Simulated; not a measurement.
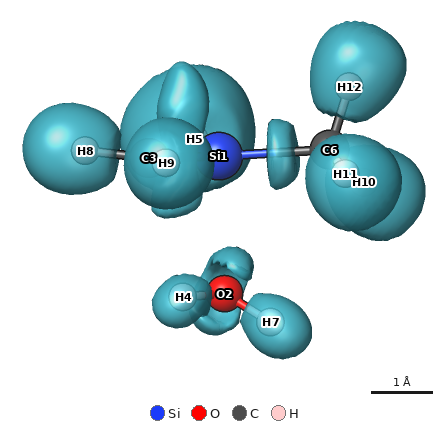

C₂H₆Si···H₂O. Isosurface of the ELF at 0.85 (cyan), seen at a tilt. Core shells and regions of very low density are left out.

The product side of a reaction path; geometry: PBE0-D4/def2-TZVP.

Computed with RKS PBE0-D4/def2-TZVPP.

Input

```
crystal:
  periodic: [false, false, false]
  atoms:
    - {symbol: Si, position_ang: [-0.368530, 0.100036, -0.623864]}
    - {symbol: O, position_ang: [0.408651, 1.657354, 0.940774]}
    - {symbol: C, position_ang: [1.077149, -0.220145, -1.473239]}
    - {symbol: H, position_ang: [1.240707, 1.539302, 0.452683]}
    - {symbol: H, position_ang: [-1.329267, 1.108771, -1.123177]}
    - {symbol: C, position_ang: [-1.063106, -1.019076, 0.693172]}
    - {symbol: H, position_ang: [0.567038, 1.304497, 1.823613]}
    - {symbol: H, position_ang: [1.358780, 0.346060, -2.353775]}
    - {symbol: H, position_ang: [1.740794, -1.036671, -1.210113]}
    - {symbol: H, position_ang: [-1.581113, -0.454847, 1.471597]}
    - {symbol: H, position_ang: [-0.268573, -1.612509, 1.151234]}
    - {symbol: H, position_ang: [-1.782528, -1.712973, 0.251195]}
basis:
  gaussian: {orbitals: def2-TZVPP}
hamiltonian: {xc: pbe0, dispersion: d4}
output: {orbitals: {seedname: orbitals}}
```

Command:

```sh
dft run in.yaml --threads 4 --pin off --events-out ev --progress --plain --max-ram 9574MiB
```

Where are the electrons localised?

The surface consists of two regions between bonded C–Si atoms (shared pairs), eight regions around hydrogen nuclei and one lobe on O, pointing away from the bonds (lone pairs, which may merge into one lobe). Along the contacts the grid gives the following. Si1···O2 (2.34 Å): the ELF is about 0.30 at the midpoint. C–Si (1.71 Å): the ELF peaks at about 0.90 between the atoms: localised, covalent bonding.

Run time: the PBE0-D4/def2-TZVPP run behind this (12 atoms in its input) took 7 s (wall time) on 4 threads of AMD EPYC. The host was shared with other jobs. The program was a development build.
